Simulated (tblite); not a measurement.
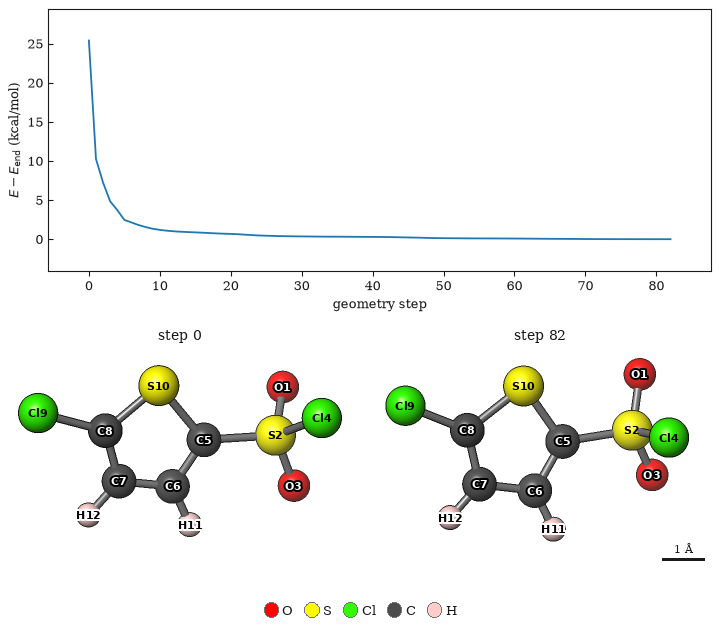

First and last geometry of a relaxation of C4H2Cl2O2S2, with the history of the run. Style: ball-and-stick. Shown from a free direction.

The calculation used tblite, GFN2-xTB geometry optimisation, gas phase. 

Question: What do the curves and the structures tell?

Answer: It converged. The largest move after the best rigid fit is that of Cl4, 0.56 Å. By element the largest moves are Cl 0.56 Å, O 0.51 Å, S 0.39 Å, H 0.30 Å, C 0.14 Å. Among the contacts that change: C5–S10 1.864 → 1.713 Å, O1–S2 1.524 → 1.424 Å, C8–Cl9 1.774 → 1.698 Å, S2–O3 1.488 → 1.424 Å. Bond angles that change, for instance: O1–S2–O3 105.8° → 120.3°, S2–C5–S10 128.1° → 118.5°, Cl4–S2–C5 110.3° → 100.8°. Among other motions, torsion angles change about S2–C5 by about 25°. The energy falls by 25.4 kcal/mol in 82 geometry steps.

| step | E − E(0), kcal/mol |
| --- | --- |
| 0 | 0.00 |
| 1 | -15.15 |
| 2 | -18.17 |
| 3 | -20.56 |
| 4 | -21.68 |
| 5 | -22.94 |
| 6 | -23.26 |
| 7 | -23.59 |
| 8 | -23.86 |
| 9 | -24.07 |
| 10 | -24.21 |
| 14 | -24.49 |
| 18 | -24.66 |
| 21 | -24.77 |
| 25 | -24.96 |
| 29 | -25.04 |
| 33 | -25.08 |
| 37 | -25.10 |
| 40 | -25.11 |
| 44 | -25.16 |
| 48 | -25.25 |
| 52 | -25.29 |
| 55 | -25.30 |
| 59 | -25.32 |
| 63 | -25.34 |
| 67 | -25.36 |
| 71 | -25.39 |
| 74 | -25.40 |
| 78 | -25.40 |
| 82 | -25.40 |

Cost: the GFN2-xTB geometry optimisation behind this (12 atoms in its input) took 0.87 s (wall time) on one thread of Arm Neoverse V1, with a peak memory of 0.18 GiB. The host was shared with other jobs.
